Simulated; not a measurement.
# Stretching the linear Ca chain, part 2 of 3

Aim: how do moment and conductance of the linear Ca chain follow its length?

DFT RPBE, plane waves, PAW; relaxation of a chain's period (the session's first sound run).

So far, absolute moment (μB): step 2 (the relaxed wire) 0.282.

### Step 3. The chain at a fixed length, period over the relaxed period 0.88, k-mesh 1×1×23

This step: DFT RPBE, plane waves, PAW; channels and complex bands of a perfect chain.

The period is set to 0.88 times the relaxed one: shorter bonds widen the bands.

The cell differs from the one that the last finished run ended in (c 4.092 → 3.601 Å).

Input file input.yaml:

```yaml
crystal:
  lattice:
    - [7.5, 0.0, 0.0]
    - [0.0, 7.5, 0.0]
    - [0.0, 0.0, 3.6012843469]
  atoms:
    - { symbol: Ca, position: [0.5, 0.5, 0.0], spin: 0.5 }
magnetization:
  spin_polarized: true
kpoints:
  mp_grid: { grid: [1, 1, 23] }
scf:
  occupations: { method: fermi_dirac, width: 0.05 }
hamiltonian:
  xc: rpbe
output:
  transmission:
    e_range: [-2, 2]
    de: 0.035
    kmesh: [1, 1]
    reduced_basis: true
    leads: [[0, 0]]
  stress: true
```

Run with:

```console
$ dft run input.yaml --threads 4 --pin off --max-ram 8192MiB --backend cpu --events-out ev --progress --plain --runs-dir out
```

Numbers of over 12 decimals in the logs are rounded to 6 here.

What it wrote:

```text
[...]
Crystal: 1 atoms, lattice volume = 202.572 Å³
Basis set: ecut = 420 eV, 3925 PW (Γ)
Bands: 10, of which v1, the nominal top of the filled ones, is band 5 counted from 1 (4 counted from 0)
Symmetry: 16 space group operations
[...]
k-points: 12 of 23
[...]
Starting moments: Σ|m| = 0.5 μB on 1 of 1 site
[...]
SCF iter   1: F=—  HF=-1819.897306 eV  |F-HF|=—  |Δ(HF+E_count)|=         —  Δρ=8.47e-3 (↑6.51e-3 ↓8.47e-3)  dr2=3.36e-1  dr2_m=7.81e-2  M=0.297 μB ∫|m|=0.297 μB  β_m=0.30  ethr=3.10e-3  ⟨swp⟩=7.5  Hψ=2059  notcnv=0
[...]
SCF iter  18: F=-1819.888147 eV  HF=-1819.888147 eV  |F-HF|=3.12e-11  |Δ(HF+E_count)|=   1.64e-9  Δρ=6.57e-8 (↑4.68e-8 ↓6.57e-8)  dr2=1.20e-11  dr2_m=5.05e-12  M=0.141 μB ∫|m|=0.170 μB  ethr=1.72e-12  ⟨swp⟩=3.3  Hψ=585  notcnv=0
SCF 1 converged in 18 iterations: F = -1819.888147 eV  dr2 = 1.20e-11
[...]
transmission: 10 of 60 steps passed
transmission: 15 of 60 steps passed
[...]
transmission: 60 of 60 steps passed
SCF converged after 18 iterations
Magnetization: 0.1408 μB (5.0704 up, 4.9296 down)
Absolute magnetization: 0.1700 μB (∫|ρ↑−ρ↓|, with the PAW one-centre terms)
[...]
Per-site moments (μB) at R_I (Å): [(0.086581, 1.485530)]
Free energy (F): -1819.888147 eV
[...]
Internal energy: -1819.862792 eV  (E = F + TS)
E sigma→0 (E₀):  -1819.875470 eV
Entropy (-TS):   -0.025355 eV (-25.355 meV/atom)
Fermi energy:    -0.390666 eV
[...]
--- Stress (GPa, compression-positive) ---
       -0.520352       0.000000       0.000000
        0.000000      -0.520352       0.000000
        0.000000       0.000000       1.445584
  P = ⅓ Tr σ = 0.1350 GPa (1.350 kbar)
--- Band table (eV; the first three rows and the last of 24) ---
[...]
--- Transmission ---
  basis      : 497 plane waves across, 5 finite elements along
  points     : 1, standing for a mesh of 1 x 1
  filling    : by the input's occupations and mesh, since the crystals that have channels conduct as metals do. If one of these is a semiconductor, that mesh has misplaced its level
  energies   : 115 from -2.000000 to 1.990000 eV about the Fermi level, 0.035000 eV apart; the leads are filled to 0.000000 eV, and channels, transmission and decay are at -0.005000 eV
  crystal 0  : Ca1, at the sites [0, 0], period 3.6013 Å: whole cells are its period
    offset         : up to 0.0000 Å between an atom of the period and one for which it stands
    filled         : 29.8 meV under the level at which it is neutral
    channels       : 1.000000e0 up, 1.000000e0 down
    conductance    : 1.6979e14 S/m² at 300 K; may be off by some 0.1 % by where its bands' edges are placed, 22.6 % from the distance to neutral
```

Wall time 34 s (4 threads of Arm Neoverse V2, shared host); peak memory 0.48 GiB.

Numbers from this step:

* energy at zero smearing: -1819.8755 eV
* total moment: 0.1408 μB
* absolute moment: 0.1700 μB
* channels at the energy nearest the Fermi level, spin up: 1
* channels at the energy nearest the Fermi level, spin down: 1
* conductance of the lead as this run defines it: 1.233 G₀
* band gap: 0 eV

The open channels of the lead by energy, zero at the Fermi level:

| energy (eV) | spin up | spin down |
| --- | --- | --- |
| -2.000 | 1 | 1 |
| -1.790 | 1 | 1 |
| -1.615 | 1 | 1 |
| -1.405 | 1 | 1 |
| -1.195 | 1 | 1 |
| -0.985 | 1 | 1 |
| -0.810 | 1 | 1 |
| -0.600 | 1 | 1 |
| -0.390 | 1 | 1 |
| -0.215 | 1 | 1 |
| -0.005 | 1 | 1 |
| 0.205 | 3 | 4 |
| 0.415 | 3 | 3 |
| 0.590 | 5 | 5 |
| 0.800 | 4 | 4 |
| 1.010 | 2 | 2 |
| 1.185 | 2 | 2 |
| 1.395 | 0 | 0 |

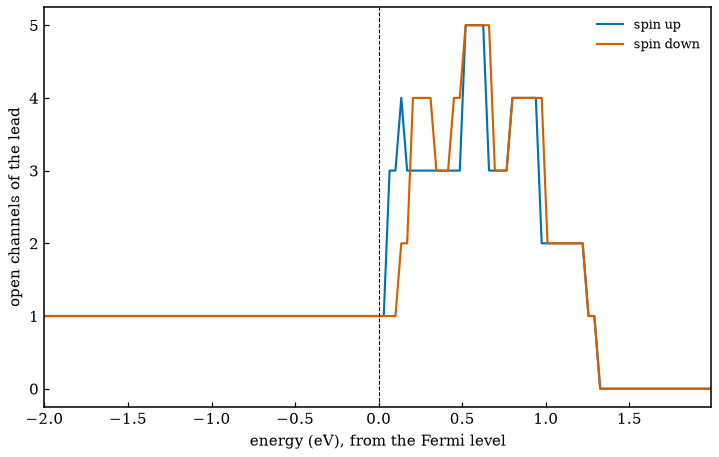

Open channels of the lead against energy.

At the computed energy nearest the Fermi level there are 1 spin-up and 1 spin-down channels, and the thermal average gives 1.23 G₀.

### Step 4. At a set period, period over the relaxed period 0.92, k-mesh 1×1×22

The period is set to 0.92 times the relaxed one: shorter bonds widen the bands.

The cell differs from the one that the last finished run ended in (c 3.601 → 3.765 Å).

Edit input.yaml of step 3 so:

```diff
@@ -4,3 +4,3 @@
     - [0.0, 7.5, 0.0]
-    - [0.0, 0.0, 3.6012843469]
+    - [0.0, 0.0, 3.7649790899]
   atoms:
@@ -10,3 +10,3 @@
 kpoints:
-  mp_grid: { grid: [1, 1, 23] }
+  mp_grid: { grid: [1, 1, 22] }
 scf:
```

What it wrote:

```text
[...]
Crystal: 1 atoms, lattice volume = 211.780 Å³
Basis set: ecut = 420 eV, 4133 PW (Γ)
Bands: 10, of which v1, the nominal top of the filled ones, is band 5 counted from 1 (4 counted from 0)
Symmetry: 16 space group operations
[...]
k-points: 12 of 22
[...]
Starting moments: Σ|m| = 0.5 μB on 1 of 1 site
[...]
--- Transmission ---
  basis      : 497 plane waves across, 5 finite elements along
  points     : 1, standing for a mesh of 1 x 1
[...]
crystal 0  : Ca1, at the sites [0, 0], period 3.7650 Å: whole cells are its period
[...]
filled         : 53.0 meV under the level at which it is neutral
    channels       : 1.000000e0 up, 1.000000e0 down
[...]
[key lines of the parts left out:]
SCF converged after 18 iterations
Magnetization: 0.0001 μB (5.0000 up, 5.0000 down)
Free energy (F): -1819.954648 eV
Fermi energy:    -0.491500 eV
P = ⅓ Tr σ = -0.0716 GPa (-0.716 kbar)
```

It took 29 s on 4 threads; peak memory 0.44 GiB.

At the computed energy nearest the Fermi level there are 1 spin-up and 1 spin-down channels, and the thermal average gives 1.01 G₀.

For the conductance of the lead as this run defines it, step 3 gave 1.23 G₀; this run, with period over the relaxed period 0.92 and k-mesh 1×1×22, gives 1.01 G₀ (-18 %).

### Step 5. The chain at a fixed length, period over the relaxed period 0.96, k-mesh 1×1×21

The period is set to 0.96 times the relaxed one: shorter bonds widen the bands.

The cell differs from the one that the last finished run ended in (c 3.765 → 3.929 Å).

Edit input.yaml of step 4 so:

```diff
@@ -4,3 +4,3 @@
     - [0.0, 7.5, 0.0]
-    - [0.0, 0.0, 3.7649790899]
+    - [0.0, 0.0, 3.9286738329]
   atoms:
@@ -10,3 +10,3 @@
 kpoints:
-  mp_grid: { grid: [1, 1, 22] }
+  mp_grid: { grid: [1, 1, 21] }
 scf:
```

What it wrote:

```text
[...]
Crystal: 1 atoms, lattice volume = 220.988 Å³
Basis set: ecut = 420 eV, 4317 PW (Γ)
Bands: 10, of which v1, the nominal top of the filled ones, is band 5 counted from 1 (4 counted from 0)
Symmetry: 16 space group operations
[...]
k-points: 11 of 21
[...]
Starting moments: Σ|m| = 0.5 μB on 1 of 1 site
[...]
crystal 0  : Ca1, at the sites [0, 0], period 3.9287 Å: whole cells are its period
[...]
filled         : 0.2 meV under the level at which it is neutral
    channels       : 0.000000e0 up, 0.000000e0 down
[...]
slowest decay  : 0.0296 /Å at (0.0000, 0.0000)
[key lines of the parts left out:]
SCF converged after 28 iterations
Magnetization: 0.0135 μB (5.0068 up, 4.9932 down)
Free energy (F): -1819.987806 eV
Fermi energy:    -0.662843 eV
P = ⅓ Tr σ = -0.2222 GPa (-2.222 kbar)
```

Elapsed: 67 s, on 4 threads; peak memory 0.5 GiB.

At the computed energy nearest the Fermi level there are 0 spin-up and 0 spin-down channels, and the thermal average gives 0.0589 G₀.

For the conductance of the lead as this run defines it, step 3 gave 1.23 G₀; this run, with period over the relaxed period 0.96 and k-mesh 1×1×21, gives 0.0589 G₀ (-95 %).

### Step 6. The chain at a fixed length, period over the relaxed period 1, k-mesh 1×1×20

The period is set to 1.0 times the relaxed one, as the point of reference.

Edit input.yaml of step 5 so:

```diff
@@ -4,3 +4,3 @@
     - [0.0, 7.5, 0.0]
-    - [0.0, 0.0, 3.9286738329]
+    - [0.0, 0.0, 4.092368576]
   atoms:
@@ -10,3 +10,3 @@
 kpoints:
-  mp_grid: { grid: [1, 1, 21] }
+  mp_grid: { grid: [1, 1, 20] }
 scf:
```

What it wrote:

```text
[...]
Crystal: 1 atoms, lattice volume = 230.196 Å³
Basis set: ecut = 420 eV, 4493 PW (Γ)
Bands: 10, of which v1, the nominal top of the filled ones, is band 5 counted from 1 (4 counted from 0)
Symmetry: 16 space group operations
[...]
k-points: 11 of 20
[...]
Starting moments: Σ|m| = 0.5 μB on 1 of 1 site
[...]
--- Transmission ---
  basis      : 497 plane waves across, 6 finite elements along
  points     : 1, standing for a mesh of 1 x 1
[...]
crystal 0  : Ca1, at the sites [0, 0], period 4.0924 Å: whole cells are its period
[...]
filled         : 0.2 meV under the level at which it is neutral
    channels       : 0.000000e0 up, 0.000000e0 down
[...]
slowest decay  : 0.0254 /Å at (0.0000, 0.0000)
[key lines of the parts left out:]
SCF converged after 35 iterations
Magnetization: 0.0013 μB (5.0006 up, 4.9994 down)
Free energy (F): -1819.998224 eV
Fermi energy:    -0.782343 eV
P = ⅓ Tr σ = -0.3518 GPa (-3.518 kbar)
```

Elapsed: 76 s, on 4 threads; peak memory 0.5 GiB; 4.3 min of CPU time.

At the computed energy nearest the Fermi level there are 0 spin-up and 0 spin-down channels, and the thermal average gives 0.0140 G₀.

Between step 3 and this run (period over the relaxed period 1 and k-mesh 1×1×20) the value for the conductance of the lead as this run defines it moves from 1.23 G₀ to 0.0140 G₀ (-99 %).

### Step 7. At a set period, period over the relaxed period 1.04, k-mesh 1×1×19

The period is set to 1.04 times the relaxed one: longer bonds narrow the bands.

The cell differs from the one that the last finished run ended in (c 4.092 → 4.256 Å).

Edit input.yaml of step 6 so:

```diff
@@ -4,3 +4,3 @@
     - [0.0, 7.5, 0.0]
-    - [0.0, 0.0, 4.092368576]
+    - [0.0, 0.0, 4.256063319]
   atoms:
@@ -10,3 +10,3 @@
 kpoints:
-  mp_grid: { grid: [1, 1, 20] }
+  mp_grid: { grid: [1, 1, 19] }
 scf:
```

What it wrote:

```text
[...]
Crystal: 1 atoms, lattice volume = 239.404 Å³
Basis set: ecut = 420 eV, 4647 PW (Γ)
Bands: 10, of which v1, the nominal top of the filled ones, is band 5 counted from 1 (4 counted from 0)
Symmetry: 16 space group operations
[...]
k-points: 10 of 19
[...]
Starting moments: Σ|m| = 0.5 μB on 1 of 1 site
[...]
--- Transmission ---
  basis      : 497 plane waves across, 6 finite elements along
  points     : 1, standing for a mesh of 1 x 1
[...]
crystal 0  : Ca1, at the sites [0, 0], period 4.2561 Å: whole cells are its period
[...]
filled         : 0.0 meV over the level at which it is neutral
    channels       : 0.000000e0 up, 0.000000e0 down
[...]
slowest decay  : 0.0254 /Å at (0.0000, 0.0000)
[key lines of the parts left out:]
SCF converged after 16 iterations
Magnetization: 0.0000 μB (5.0000 up, 5.0000 down)
Free energy (F): -1819.991765 eV
Fermi energy:    -0.940866 eV
P = ⅓ Tr σ = -0.4190 GPa (-4.190 kbar)
```

It took 67 s on 4 threads; peak memory 0.52 GiB.

At the computed energy nearest the Fermi level there are 0 spin-up and 0 spin-down channels, and the thermal average gives 0.0311 G₀. The change of length costs 0.005 eV a cell and leaves no moment.

Between step 3 and this run (period over the relaxed period 1.04 and k-mesh 1×1×19) the value for the conductance of the lead as this run defines it moves from 1.23 G₀ to 0.0311 G₀ (-97 %).

### Step 8. The chain at a fixed length, period over the relaxed period 1.08, k-mesh 1×1×19

The period is set to 1.08 times the relaxed one: longer bonds narrow the bands.

The cell differs from the one that the last finished run ended in (c 4.256 → 4.420 Å).

Edit input.yaml of step 7 so:

```diff
@@ -4,3 +4,3 @@
     - [0.0, 7.5, 0.0]
-    - [0.0, 0.0, 4.256063319]
+    - [0.0, 0.0, 4.419758062]
   atoms:
```

What it wrote:

```text
[...]
Crystal: 1 atoms, lattice volume = 248.611 Å³
Basis set: ecut = 420 eV, 4927 PW (Γ)
Bands: 10, of which v1, the nominal top of the filled ones, is band 5 counted from 1 (4 counted from 0)
Symmetry: 16 space group operations
[...]
k-points: 10 of 19
[...]
Starting moments: Σ|m| = 0.5 μB on 1 of 1 site
[...]
--- Transmission ---
  basis      : 497 plane waves across, 6 finite elements along
  points     : 1, standing for a mesh of 1 x 1
[...]
crystal 0  : Ca1, at the sites [0, 0], period 4.4198 Å: whole cells are its period
[...]
filled         : 0.1 meV over the level at which it is neutral
    channels       : 0.000000e0 up, 0.000000e0 down
[...]
slowest decay  : 0.0396 /Å at (0.0000, 0.0000)
[key lines of the parts left out:]
SCF converged after 14 iterations
Magnetization: 0.0000 μB (5.0000 up, 5.0000 down)
Free energy (F): -1819.974985 eV
Fermi energy:    -1.078504 eV
P = ⅓ Tr σ = -0.4587 GPa (-4.587 kbar)
```

Wall time 58 s (4 threads); peak memory 0.49 GiB.

At the computed energy nearest the Fermi level there are 0 spin-up and 0 spin-down channels, and the thermal average gives 0.00328 G₀. The change of length costs 0.022 eV a cell and leaves no moment.

Between step 7 and this run (period over the relaxed period 1.08) the value for the conductance of the lead as this run defines it moves from 0.0311 G₀ to 0.00328 G₀ (-89 %).

### Step 9. The chain at a fixed length, period over the relaxed period 1.13, k-mesh 1×1×18

The period is set to 1.13 times the relaxed one: longer bonds narrow the bands.

The cell differs from the one that the last finished run ended in (c 4.420 → 4.624 Å).

Edit input.yaml of step 8 so:

```diff
@@ -4,3 +4,3 @@
     - [0.0, 7.5, 0.0]
-    - [0.0, 0.0, 4.419758062]
+    - [0.0, 0.0, 4.6243764908]
   atoms:
@@ -10,3 +10,3 @@
 kpoints:
-  mp_grid: { grid: [1, 1, 19] }
+  mp_grid: { grid: [1, 1, 18] }
 scf:
```

What it wrote:

```text
[...]
Crystal: 1 atoms, lattice volume = 260.121 Å³
Basis set: ecut = 420 eV, 5111 PW (Γ)
Bands: 10, of which v1, the nominal top of the filled ones, is band 5 counted from 1 (4 counted from 0)
Symmetry: 16 space group operations
[...]
k-points: 10 of 18
[...]
Starting moments: Σ|m| = 0.5 μB on 1 of 1 site
[...]
--- Transmission ---
  basis      : 497 plane waves across, 6 finite elements along
  points     : 1, standing for a mesh of 1 x 1
[...]
crystal 0  : Ca1, at the sites [0, 0], period 4.6244 Å: whole cells are its period
[...]
filled         : 0.0 meV under the level at which it is neutral
    channels       : 0.000000e0 up, 0.000000e0 down
[...]
slowest decay  : 0.0581 /Å at (0.0000, 0.0000)
[key lines of the parts left out:]
SCF converged after 13 iterations
Magnetization: -0.0000 μB (5.0000 up, 5.0000 down)
Free energy (F): -1819.946615 eV
Fermi energy:    -1.224819 eV
P = ⅓ Tr σ = -0.4750 GPa (-4.750 kbar)
```

It took 55 s on 4 threads; peak memory 0.47 GiB; 3.1 min of CPU time.

Open channels of the lead against energy, zero at the Fermi level:

```csv
energy (eV),spin up,spin down
-2.000,0,0
-1.510,1,1
-0.985,1,1
-0.495,1,1
-0.005,0,0
0.485,2,2
1.010,2,2
1.500,2,2
```

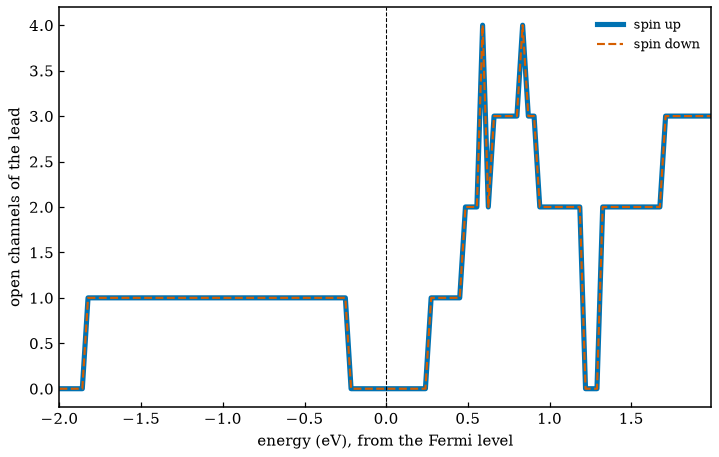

Open channels of the lead against energy.

At the computed energy nearest the Fermi level there are 0 spin-up and 0 spin-down channels, and the thermal average gives 1.8e-4 G₀. The change of length costs 0.050 eV a cell and leaves no moment.

(Continued in part 3 of 3.)

[Logs are printed without paths, hosts, clocks, repeated set-up lines and the standing remarks that a program may print on its own settings, such as how far it seeks lower states.]

[Hosts, paths, dates, database ids (printed as entryN), source tags and the programs' standing remarks are cut or masked in the printed files.]
